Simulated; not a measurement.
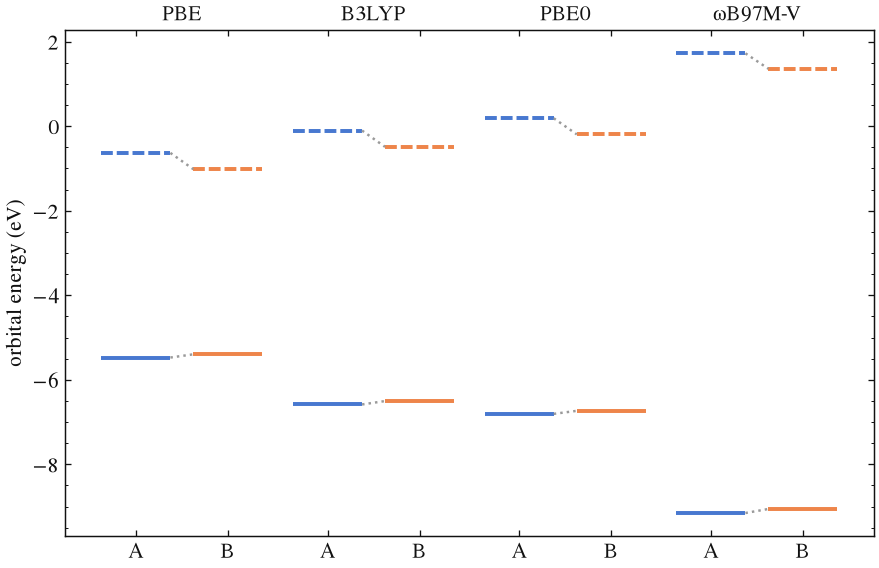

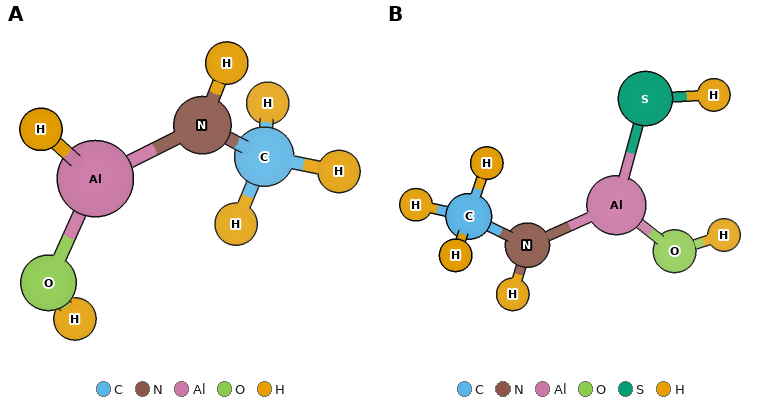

One change: A, CH₆AlNO (SMILES C[NH][AlH][OH]), becomes B, CH₆AlNOS (SMILES C[NH][Al]([OH])[SH]). H on Al is replaced by SH. HOMO (solid) and LUMO (dashed) computed in def2-TZVPP at PBE0-D4/def2-TZVP geometries, both minima by their frequencies, gas phase. Empty levels above zero depend strongly on the basis.

What does the change do to HOMO and LUMO?

Answer. PBE: the HOMO rises by 0.08 eV, the LUMO falls by 0.39 eV, and the separation goes from 4.84 to 4.38 eV. B3LYP: the HOMO rises by 0.08 eV, the LUMO falls by 0.39 eV, and the separation goes from 6.48 to 6.01 eV. PBE0: the HOMO rises by 0.07 eV, the LUMO falls by 0.38 eV, and the separation goes from 6.99 to 6.54 eV. ωB97M-V: the HOMO rises by 0.10 eV, the LUMO falls by 0.37 eV, and the separation goes from 10.87 to 10.41 eV.

Do the functionals agree on the effect?

Answer. They agree on the direction for both levels; the HOMO shift lies between 0.07 and 0.10 eV and the LUMO shift between −0.39 and −0.37 eV, while the separations themselves differ by up to 6.0 eV between functionals.

Known limits of this run: one conformer of each flexible molecule.
